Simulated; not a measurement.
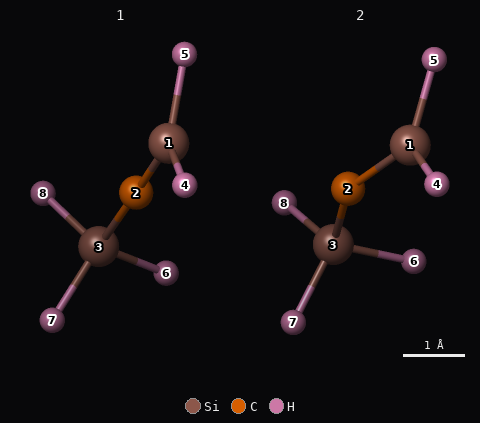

Two geometries of CH5Si2 (multiplicity 2), drawn at one scale. One is the start of a relaxation, the other its converged end. A ball-and-stick model, seen from a free direction.

Level of theory: UKS PBE0-D4/6-31G* in the program. Settings: collinear spin; force threshold 0.015 eV/Å; at most 40 steps.

### Which of the two is the end point?

Structure 1 is the relaxed one. The run was meant to prepare an end point of a later path (torsion) calculation, from a guessed geometry; whether the relaxed structure still is that end point isn't judged here. The energy falls by 0.233 eV in 6 geometry steps. Largest force component: 1.3 eV/Å at the start, 0.0066 eV/Å at the end. The largest move after the best rigid fit is that of C2, 0.48 Å. Largest moves by element: C 0.48 Å, H 0.40 Å, Si 0.10 Å. Near-neighbour distances that change, for instance: Si1–C2 1.743 → 1.689 Å, C2–Si3 1.840 → 1.818 Å, Si3–H6 1.471 → 1.492 Å, Si1–H4 1.464 → 1.483 Å. Among the angles between lasting bonds that change: Si1–C2–Si3 151.7° → 178.5°, H4–Si1–H5 107.4° → 114.3°, C2–Si3–H8 115.9° → 110.4°.

The PBE0-D4/6-31G* relaxation behind this (8 atoms in its input) needed 27 s (wall time) on one thread of Arm Neoverse V2. The command was `dft run input.yaml --threads 1 --pin off --max-ram 2048MiB --backend cpu --events-out ev --progress --plain --runs-dir out`. The host was shared with other jobs. The program was a development build.
